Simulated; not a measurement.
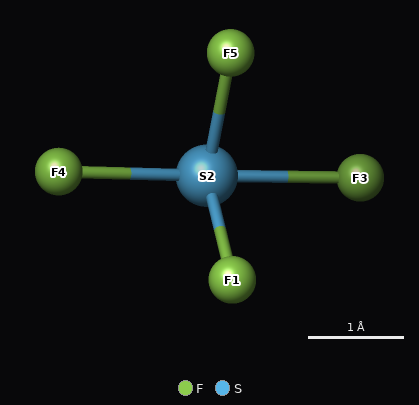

Fig. 1: The input geometry (ball-and-stick view, seen at a tilt; atoms are numbered from 1 in the order of the input). Bond lengths as drawn: F–S 1.55 to 1.65 Å.

## SF₄ (charge +1): geometry relaxation

SF₄, charge +1, multiplicity 2, computed with B3LYP/def2-SVP, UKS.

The geometry comes from this level: PBE0-D4/def2-TZVP. Figures and captions count atoms from 1; the log counts them from 0 in places.

### Input
```yaml
crystal:
  periodic: [false, false, false]
  atoms:
    - symbol: F
      position_ang: [-0.561200, -0.228000, 1.172800]
    - symbol: S
      position_ang: [0.064000, -0.357400, -0.243000]
    - symbol: F
      position_ang: [1.536700, -0.462000, 0.491400]
    - symbol: F
      position_ang: [-1.440100, -0.077300, -0.858200]
    - symbol: F
      position_ang: [0.400600, 1.124600, -0.563100]
basis:
  gaussian:
    orbitals: def2-SVP
total_charge: 1
magnetization:
  spin_polarized: true
  initial_magnetization: 1
hamiltonian:
  xc: {name: B3LYP}
relax: {}
```

Machine: 1 thread of Arm Neoverse V1, 112 GiB of memory available, shared host.

Command:
```bash
dft run job.yaml --threads 1 --pin off --max-ram 3480MiB --events-out events.jsonl --progress --plain --runs-dir runs
```

### What the program printed
```
The last accepted step is kept in runs//last_step.txt (removed where the run ends without a failure and the disk answers)
Functional definition: B3LYP
  name "B3LYP"
  parameter a0 = 0.2
  parameter ax = 0.72
  parameter ac = 0.81
  exchange = (1 - a0 - ax)*slater_x + ax*b88_x + a0*exact_x
  correlation = (1 - ac)*vwn_rpa_c + ac*lyp_c
740 factors; integrals over basis functions are off by at most 2.0e-4 eV
mean field evaluation 1: about -21662.0007 eV, gradient 6.4e1 eV
mean field evaluation 2: about -21618.1790 eV, gradient 1.3e2 eV
mean field evaluation 4: about -21675.3808 eV, gradient 1.2e1 eV
mean field evaluation 8: about -21675.8988 eV, gradient 1.4e-1 eV
mean field evaluation 16: about -21675.8989 eV, gradient 4.0e-5 eV
mean field -21675.89892816 eV, -796.5745931579 hartree, gradient 4.1e-5 eV, S^2 0.758189; 0 other end points of the search recorded, 0 dependent functions left out
the calculation of the forces begins
reference -21675.89902978 eV, -796.5745968924 hartree; 26, 25 occupied and 48, 49 virtual orbitals, 740 factors
relax step   1: F+E_penalty+E_count = -21675.89892816 eV  Δ(F+E_penalty+E_count) = +0.000e0 eV  max|allowed force component| = 3.819e0 eV/Å  Δτ_max = 0.0000 Å  (33 SCF iters, accepted)
these checks for a lower state are left out or cut short: starts, cluster_reference, orbital_swaps, neighbouring_geometries, increment
740 factors; integrals over basis functions are off by at most 2.2e-4 eV
mean field -21676.29656338 eV, -796.5892059826 hartree, gradient 1.1e-5 eV, S^2 0.757177; 0 other end points of the search recorded, 0 dependent functions left out
the calculation of the forces begins
reference -21676.29666402 eV, -796.5892096812 hartree; 26, 25 occupied and 48, 49 virtual orbitals, 740 factors
relax step   2: F+E_penalty+E_count = -21676.29656338 eV  Δ(F+E_penalty+E_count) = -3.976e-1 eV  max|allowed force component| = 2.476e0 eV/Å  Δτ_max = 0.0607 Å  (35 SCF iters, accepted)
these checks for a lower state are left out or cut short: starts, cluster_reference, orbital_swaps, neighbouring_geometries, increment
740 factors; integrals over basis functions are off by at most 2.9e-4 eV
mean field evaluation 32: about -21676.6162 eV, gradient 1.6e-5 eV
mean field -21676.61617499 eV, -796.6009514928 hartree, gradient 1.6e-5 eV, S^2 0.755020; 0 other end points of the search recorded, 0 dependent functions left out
the calculation of the forces begins
reference -21676.61627570 eV, -796.6009551939 hartree; 26, 25 occupied and 48, 49 virtual orbitals, 740 factors
relax step   3: F+E_penalty+E_count = -21676.61617499 eV  Δ(F+E_penalty+E_count) = -3.196e-1 eV  max|allowed force component| = 7.365e-1 eV/Å  Δτ_max = 0.2000 Å  (35 SCF iters, accepted)
these checks for a lower state are left out or cut short: starts, cluster_reference, orbital_swaps, neighbouring_geometries, increment
740 factors; integrals over basis functions are off by at most 2.8e-4 eV
mean field -21676.63555552 eV, -796.6016637142 hartree, gradient 1.2e-5 eV, S^2 0.755308; 0 other end points of the search recorded, 0 dependent functions left out
the calculation of the forces begins
reference -21676.63565653 eV, -796.6016674262 hartree; 26, 25 occupied and 48, 49 virtual orbitals, 740 factors
relax step   4: F+E_penalty+E_count = -21676.63555552 eV  Δ(F+E_penalty+E_count) = -1.938e-2 eV  max|allowed force component| = 1.225e-1 eV/Å  Δτ_max = 0.0288 Å  (32 SCF iters, accepted)
these checks for a lower state are left out or cut short: starts, cluster_reference, orbital_swaps, neighbouring_geometries, increment
740 factors; integrals over basis functions are off by at most 2.8e-4 eV
mean field -21676.63741253 eV, -796.6017319578 hartree, gradient 1.7e-5 eV, S^2 0.755193; 0 other end points of the search recorded, 0 dependent functions left out
the calculation of the forces begins
reference -21676.63751377 eV, -796.6017356786 hartree; 26, 25 occupied and 48, 49 virtual orbitals, 740 factors
relax step   5: F+E_penalty+E_count = -21676.63741253 eV  Δ(F+E_penalty+E_count) = -1.857e-3 eV  max|allowed force component| = 5.079e-2 eV/Å  Δτ_max = 0.0103 Å  (33 SCF iters, accepted)
these checks for a lower state are left out or cut short: starts, cluster_reference, orbital_swaps, neighbouring_geometries, increment
740 factors; integrals over basis functions are off by at most 2.9e-4 eV
mean field -21676.63750086 eV, -796.6017352041 hartree, gradient 1.2e-5 eV, S^2 0.755106; 0 other end points of the search recorded, 0 dependent functions left out
the calculation of the forces begins
reference -21676.63760213 eV, -796.6017389257 hartree; 26, 25 occupied and 48, 49 virtual orbitals, 740 factors
relax step   6: F+E_penalty+E_count = -21676.63750086 eV  Δ(F+E_penalty+E_count) = -8.834e-5 eV  max|allowed force component| = 1.705e-2 eV/Å  Δτ_max = 0.0027 Å  (28 SCF iters, accepted)
these checks for a lower state are left out or cut short: starts, cluster_reference, orbital_swaps, neighbouring_geometries, increment
740 factors; integrals over basis functions are off by at most 2.8e-4 eV
mean field -21676.63753381 eV, -796.6017364149 hartree, gradient 6.8e-5 eV, S^2 0.755128; 0 other end points of the search recorded, 0 dependent functions left out
the calculation of the forces begins
reference -21676.63763510 eV, -796.6017401371 hartree; 26, 25 occupied and 48, 49 virtual orbitals, 740 factors
relax step   7: F+E_penalty+E_count = -21676.63753381 eV  Δ(F+E_penalty+E_count) = -3.295e-5 eV  max|allowed force component| = 2.780e-3 eV/Å  Δτ_max = 0.0009 Å  (23 SCF iters, accepted)
740 factors; integrals over basis functions are off by at most 2.8e-4 eV
mean field evaluation 64: about -21676.5946 eV, gradient 1.2e0 eV
```

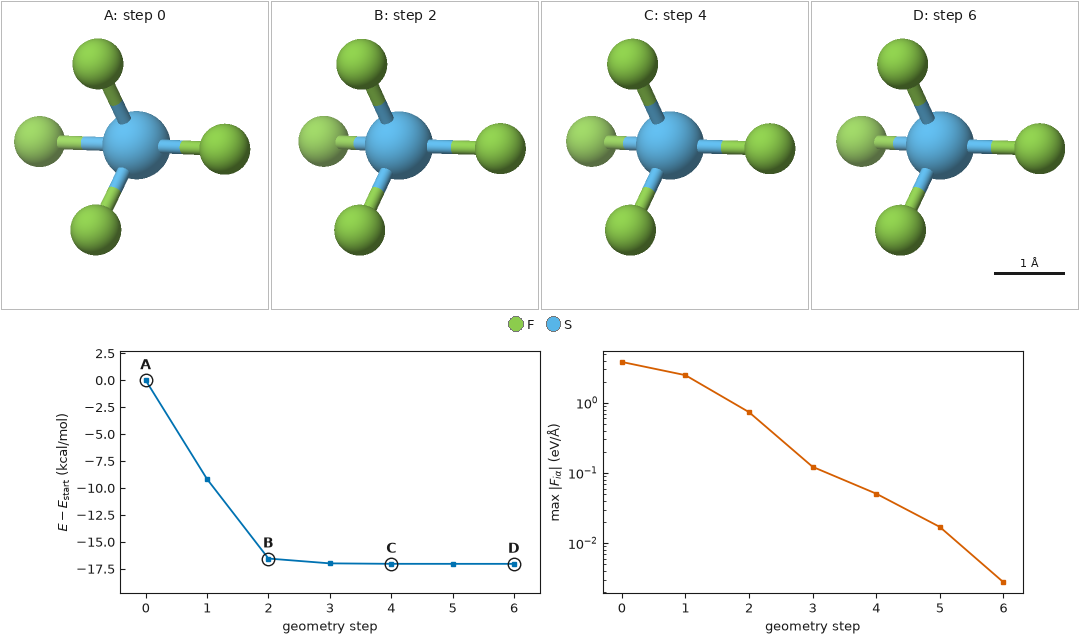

Fig. 2: Frames of the relaxation (ball-and-stick view, seen at a tilt) above the curves, on which the letters mark them (the first geometry is step 0 here and step 1 in the log).

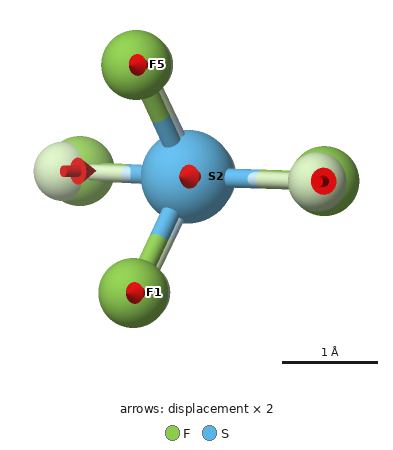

Fig. 3: Start (faint) and end (solid) with the displacements as red arrows, magnified 2 times (ball-and-stick view, seen at a tilt). The two geometries are laid on each other by the best rigid fit. After 6 geometry steps the energy has fallen by 17.0 kcal/mol. Largest force component: 3.8 eV/Å at the start, 0.0028 eV/Å at the end. The largest moves after the best rigid fit, 0.22 Å, are those of F3 and F4. By element the largest moves are F 0.22 Å, S 0.16 Å. Distances before and after: S2–F3 1.649 → 1.604 Å, F1–S2 1.553 → 1.536 Å. Among the angles that change: F3–S2–F4 172.5° → 161.1°, F1–S2–F3 87.6° → 95.9°. (Atoms are counted from 1 in the order of the input.)

```
mean field -21676.63753381 eV, -796.6017364149 hartree, gradient 6.8e-5 eV, S^2 0.755128; 1 other end points of the search recorded, 0 dependent functions left out
the calculation of the forces begins
reference -21676.63763510 eV, -796.6017401371 hartree; 26, 25 occupied and 48, 49 virtual orbitals, 740 factors
Total energy: -21676.63763510 eV, -796.6017401371 hartree
Atom 0 at    -0.580614    -0.120802     1.246202 Å, force    -0.000019     0.001392     0.000439 eV/Å
Atom 1 at     0.040675    -0.227163    -0.154479 Å, force     0.000497    -0.002780    -0.001893 eV/Å
Atom 2 at     1.510437    -0.627205     0.348153 Å, force    -0.000840     0.000360    -0.000184 eV/Å
Atom 3 at    -1.352057    -0.257291    -0.949629 Å, force     0.000749     0.000155     0.000536 eV/Å
Atom 4 at     0.381560     1.232360    -0.490347 Å, force    -0.000387     0.000874     0.001103 eV/Å
Dipole moment:     0.029478    -0.164617    -0.111940 e Å
```

### Trajectory as extended XYZ (Å, eV, eV/Å), 7 frames, from step=1 to step=7
```
5
Properties=species:S:1:pos:R:3:forces:R:3 step=1 energy=-21675.89893
F    -0.5612   -0.2280    1.1728   -0.1259  -0.7026   0.0780
S     0.0640   -0.3574   -0.2430   -0.6840   3.8186   2.5960
F     1.5367   -0.4620    0.4914   -0.1032  -1.4421  -1.1804
F    -1.4401   -0.0773   -0.8582    0.6363  -1.5379  -0.8452
F     0.4006    1.1246   -0.5631    0.2768  -0.1360  -0.6484
5
Properties=species:S:1:pos:R:3:forces:R:3 step=2 energy=-21676.29656
F    -0.5743   -0.2152    1.2054    0.0667  -0.2900  -0.2295
S     0.0552   -0.3081   -0.2095   -0.4435   2.4758   1.6829
F     1.5440   -0.5114    0.4569   -0.5954  -0.8330  -0.9786
F    -1.4296   -0.1271   -0.8912    0.9289  -1.0301  -0.2876
F     0.4048    1.1617   -0.5617    0.0433  -0.3226  -0.1872
5
Properties=species:S:1:pos:R:3:forces:R:3 step=3 energy=-21676.61617
F    -0.5830   -0.1025    1.2567   -0.0497   0.1206   0.1440
S     0.0366   -0.2046   -0.1391    0.1319  -0.7365  -0.5009
F     1.5030   -0.6542    0.3230    0.1694   0.1891   0.2413
F    -1.3344   -0.2875   -0.9634   -0.2468   0.2429   0.0526
F     0.3778    1.2486   -0.4773   -0.0048   0.1838   0.0630
5
Properties=species:S:1:pos:R:3:forces:R:3 step=4 energy=-21676.63556
F    -0.5816   -0.1133    1.2506    0.0392  -0.0025  -0.0872
S     0.0399   -0.2228   -0.1515    0.0098  -0.0543  -0.0370
F     1.5145   -0.6368    0.3429   -0.1225   0.0873   0.0002
F    -1.3528   -0.2663   -0.9571    0.0963   0.0591   0.0994
F     0.3800    1.2392   -0.4850   -0.0227  -0.0896   0.0246
5
Properties=species:S:1:pos:R:3:forces:R:3 step=5 energy=-21676.63741
F    -0.5804   -0.1196    1.2462   -0.0030  -0.0030   0.0057
S     0.0406   -0.2269   -0.1543    0.0035  -0.0199  -0.0135
F     1.5122   -0.6283    0.3483   -0.0508   0.0153  -0.0162
F    -1.3535   -0.2580   -0.9510    0.0476   0.0026   0.0284
F     0.3811    1.2327   -0.4893    0.0027   0.0049  -0.0045
5
Properties=species:S:1:pos:R:3:forces:R:3 step=6 energy=-21676.63750
F    -0.5810   -0.1213    1.2468    0.0076   0.0085  -0.0142
S     0.0406   -0.2267   -0.1542    0.0006  -0.0033  -0.0023
F     1.5098   -0.6273    0.3477    0.0158   0.0013   0.0098
F    -1.3513   -0.2576   -0.9495   -0.0170   0.0055  -0.0051
F     0.3819    1.2328   -0.4910   -0.0069  -0.0119   0.0119
5
Properties=species:S:1:pos:R:3:forces:R:3 step=7 energy=-21676.63753
F    -0.5806   -0.1208    1.2462    0.0000   0.0014   0.0004
S     0.0407   -0.2272   -0.1545    0.0005  -0.0028  -0.0019
F     1.5104   -0.6272    0.3482   -0.0008   0.0004  -0.0002
F    -1.3521   -0.2573   -0.9496    0.0007   0.0002   0.0005
F     0.3816    1.2324   -0.4903   -0.0004   0.0009   0.0011
```

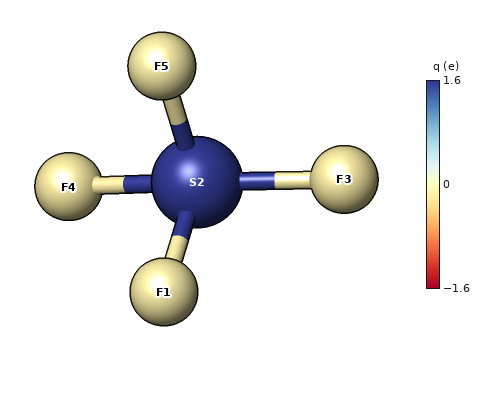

Fig. 4: Mulliken charges, as the colour of each atom (ball-and-stick view, seen at a tilt; atoms are numbered from 1 in the order of the input). By element: F −0.15 to −0.13 and S +1.56 e.

### Key numbers

- outcome: converged
- total energy: −796.601740 hartree
- basis functions: 74
- largest force: 0.003 eV/Å
- ⟨S²⟩: 0.755
- SCF solution under orbital rotations: stable
- wall time: 35 s
- peak memory: 0.19 GiB
